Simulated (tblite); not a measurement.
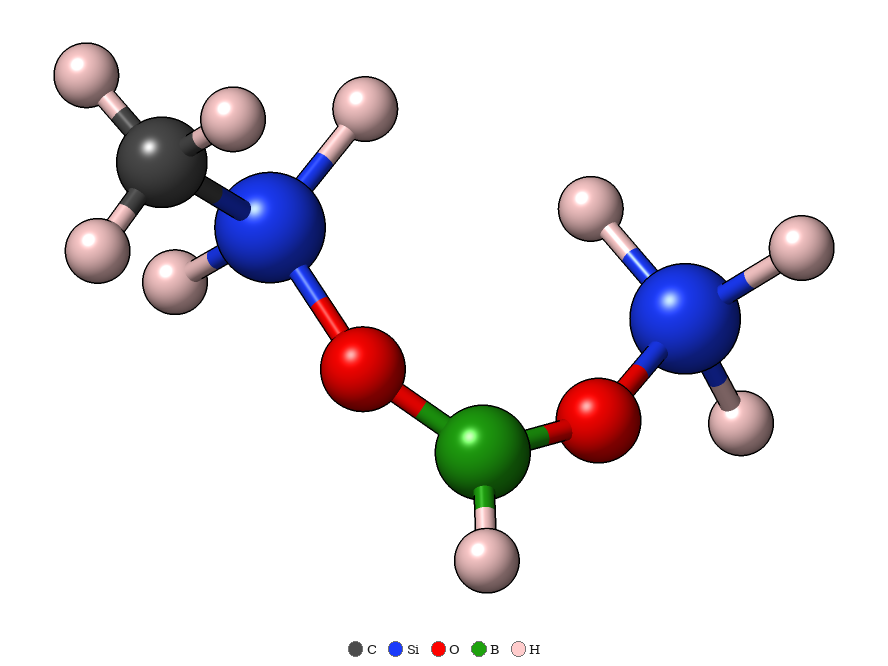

Figure made from data computed with tblite.

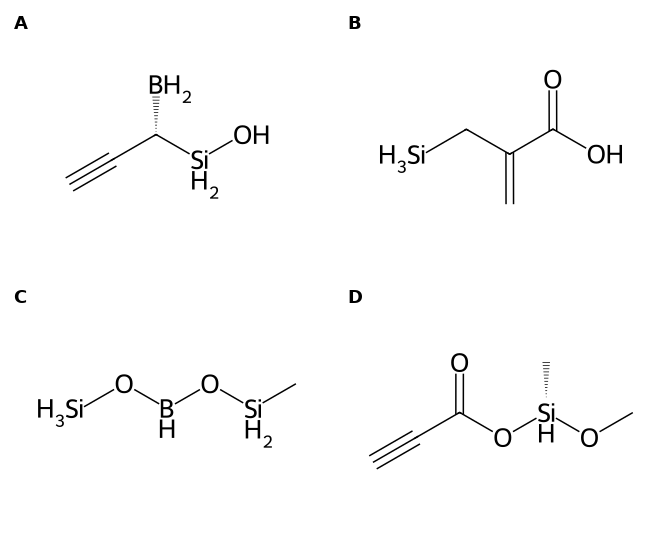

> The first picture shows one of the molecules drawn in the second. Which?

C, `C[SiH2]OBO[SiH3]`.

Timing: 4 timed runs behind this (inputs of 13 to 17 atoms) took 0.52 to 1.1 s of wall time each, on one thread of Arm Neoverse N1. The hosts were shared with other jobs, which can slow a run.
